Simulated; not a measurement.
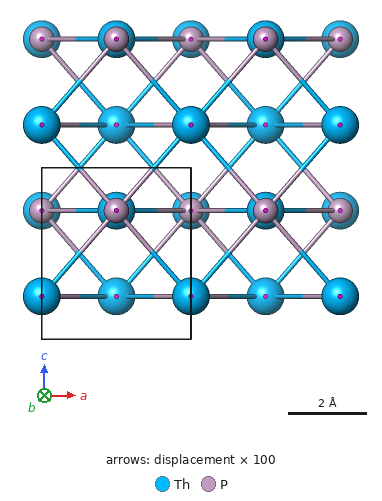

This is a relaxation of solid ThP (built on the CrB type). The starting structure is drawn; purple arrows show the displacements (the part carried along by the change of the cell is left out), 100 times their true length.

Style: ball-and-stick. Shown: the conventional cell (2 times the calculation's cell), repeated 2 × 1 × 2 with one cell outlined, along the b axis. Lengths and directions refer to the drawn axes.

Case: volume × 1.020.

Computed with an electronic-structure code, DFT PBE, scalar-relativistic, plane waves, PAW.

Input file:
```yaml
crystal:
  lattice:
    - [1.9343004364, -5.7169102706, 0.0]
    - [1.9343004364, 5.7169102706, 0.0]
    - [0.0, 0.0, 4.4450522671]
  atoms:
    - { symbol: Th, position: [0.8712750065, 0.1287249935, 0.25] }
    - { symbol: Th, position: [0.1287249935, 0.8712750065, 0.75] }
    - { symbol: P, position: [0.6134144747, 0.3865855253, 0.25] }
    - { symbol: P, position: [0.3865855253, 0.6134144747, 0.75] }
basis:
  ecutwfc: 420
  ecutrho_ratio: 4
kpoints:
  mp_grid: { grid: [10, 10, 8] }
hamiltonian:
  xc: pbe
scf:
  occupations: { method: gaussian, width: 0.05 }
output:
  forces: true
  stress: true
  eigenvalues: true
relax:
  f_tol: 0.01
  max_steps: 40
  cell: { stress_tol: 0.1, fix: [volume] }
```

Question: Atoms of which element are displaced furthest, and by how much?

Answer: Phosphorus: up to 0.017 Å, against 0.010 Å for thorium.

Question: What did the optimiser do to the structure, and how much energy did it gain?

Answer: The largest moves relative to the cell, 0.017 Å, are those of P3 and P4. P3 goes along −b. Largest moves by element: P 0.017 Å, Th 0.010 Å. The drawn cell changes at constant volume: a 3.869 → 3.876 Å (+0.2 %), b 11.434 → 11.518 Å (+0.7 %), c 4.445 → 4.404 Å (−0.9 %). Among the contacts that change: Th1–P3 3.377 → 3.418 Å, Th1–P3 (another image) 2.948 → 2.944 Å. The space group stays Cmcm (No. 63). Over 2 accepted moves (4 points after the start) the energy falls by 3.5 meV per cell of the calculation. Largest force component: 0.047 eV/Å at the start, 0.0046 eV/Å at the end. Pressure: −2.13 GPa at the start and −1.58 GPa at the end. The line search rejected the trial step at point 2 of the run. The SCF was repeated once at an unchanged geometry on a basis and grid sized afresh for the cell, which shifted the energy by less than 0.05 meV per cell of the calculation at most.

Time and hardware: the PBE fixed-volume relaxation behind this (4 atoms in its input) needed 94 s (wall time) on 2 threads (processor not recorded). The program was a development build.
